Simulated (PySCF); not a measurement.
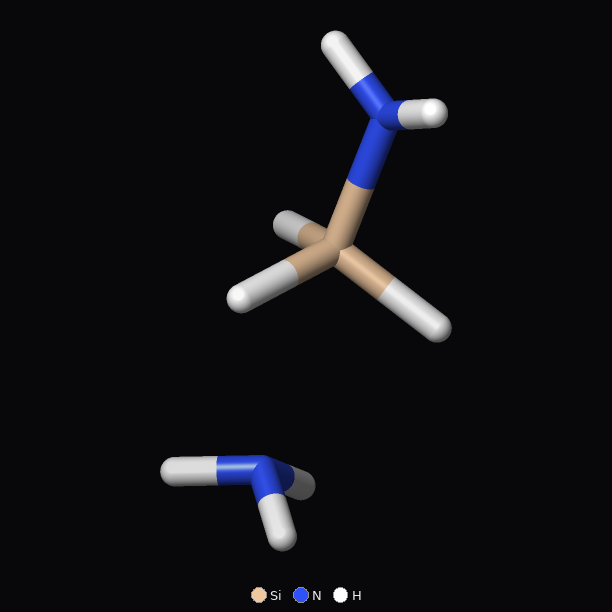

Figure made from data computed with PySCF.

Rendered structure (stick style).

Description:

It has 11 atoms: 8 hydrogen, 2 nitrogen and 1 silicon (H8N2Si). Judged by distances it falls into 2 fragments: H5NSi, NH3. Coordination, clear cases only: 1 Si tetrahedral; 1 N trigonal pyramidal.

Run time: the PBE0-D4/def2-TZVP run behind this (11 atoms in its input) took 7.2 min of wall time on 4 threads of Arm Neoverse V1. The host was shared with other jobs, which can slow a run.
